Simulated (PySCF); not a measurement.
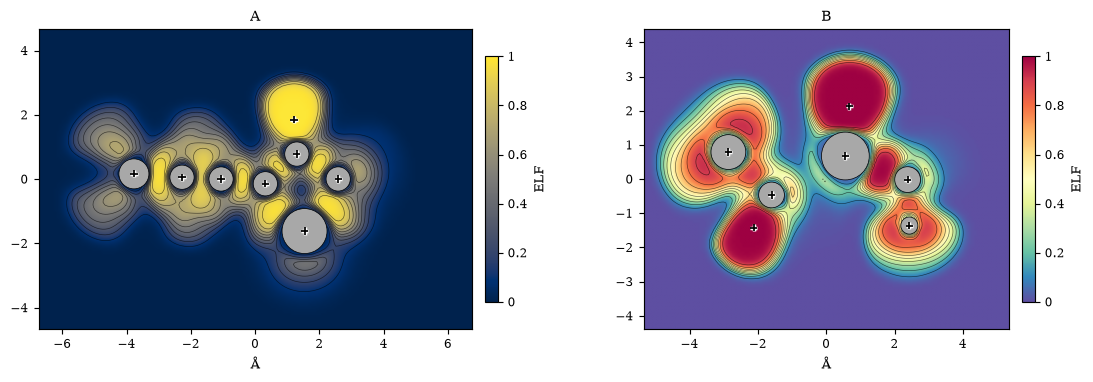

The electron localisation function of 2 systems, each on a plane through atoms (crosses mark nuclei in the plane; grey discs cover the cores).

Level of theory: PySCF 2.14.0, CAM-B3LYP/def2-SVPD, SCF density, gas phase.

System 1: C4H6ClF3Si, the plane of atoms Cl8, C7 and H13. Geometry: GFN2-xTB.

```json
{"atom": "F", "x (Å)": "-2.7193", "y (Å)": "-1.6877", "z (Å)": "-0.0939"}
{"atom": "C", "x (Å)": "-2.2278", "y (Å)": "-0.4345", "z (Å)": "-0.0666"}
{"atom": "F", "x (Å)": "-3.0628", "y (Å)": "0.3103", "z (Å)": "-0.8153"}
{"atom": "F", "x (Å)": "-2.3664", "y (Å)": "-0.0004", "z (Å)": "1.2011"}
{"atom": "Si", "x (Å)": "-0.3882", "y (Å)": "-0.3508", "z (Å)": "-0.7003"}
{"atom": "C", "x (Å)": "0.5284", "y (Å)": "1.2710", "z (Å)": "-0.2810"}
{"atom": "C", "x (Å)": "1.6557", "y (Å)": "0.4532", "z (Å)": "0.3699"}
{"atom": "Cl", "x (Å)": "2.9862", "y (Å)": "0.2303", "z (Å)": "-0.7918"}
{"atom": "C", "x (Å)": "0.9217", "y (Å)": "-0.8804", "z (Å)": "0.5841"}
{"atom": "H", "x (Å)": "-0.4014", "y (Å)": "-0.8940", "z (Å)": "-2.0528"}
{"atom": "H", "x (Å)": "0.0265", "y (Å)": "1.8942", "z (Å)": "0.4589"}
{"atom": "H", "x (Å)": "0.8628", "y (Å)": "1.9140", "z (Å)": "-1.0893"}
{"atom": "H", "x (Å)": "2.0995", "y (Å)": "0.8929", "z (Å)": "1.2627"}
{"atom": "H", "x (Å)": "1.5334", "y (Å)": "-1.7553", "z (Å)": "0.3875"}
{"atom": "H", "x (Å)": "0.5472", "y (Å)": "-0.9550", "z (Å)": "1.6049"}
```

System 2: C5H5BF2Si (SMILES FB(F)C#CC1=CC[SiH2]1), the plane of atoms C8, C7 and H10. Geometry: GFN2-xTB.

```xyz
14

F     4.5305    0.0232   -1.0613
B     3.7870   -0.4884   -0.0928
F     4.4703   -1.1857    0.8006
C     2.3015   -0.2917   -0.0164
C     1.1010   -0.1195    0.0732
C    -0.2743    0.0521    0.0926
C    -1.0989    0.3949    1.1010
C    -2.4772    0.4168    0.5066
Si   -1.6885   -0.0708   -1.1869
H    -0.8485    0.6269    2.1251
H    -3.1511   -0.3003    0.9755
H    -2.9543    1.3943    0.5770
H    -1.9910   -1.4071   -1.6908
H    -1.7072    0.9546   -2.2256
```

Which map belongs to which system?

Panel A is system 2, C5H5BF2Si: the plane holds B, C, Si and H. C–C (1.22 Å): the ELF peaks at about 0.90 between the atoms: a multiple bond. Panel B is system 1, C4H6ClF3Si: the plane holds C, F, Si, Cl and H. C–F (1.35 Å): the ELF peaks at about 0.85 between the atoms; a shared but strongly polarised pair.

Time and hardware: of two timed runs behind this (TDDFT CAM-B3LYP/def2-SVPD; inputs of 14 to 15 atoms), the shorter took 1.9 min of wall time and the longer 2.4 min, on one thread of Arm Neoverse N1. The hosts were shared with other jobs.
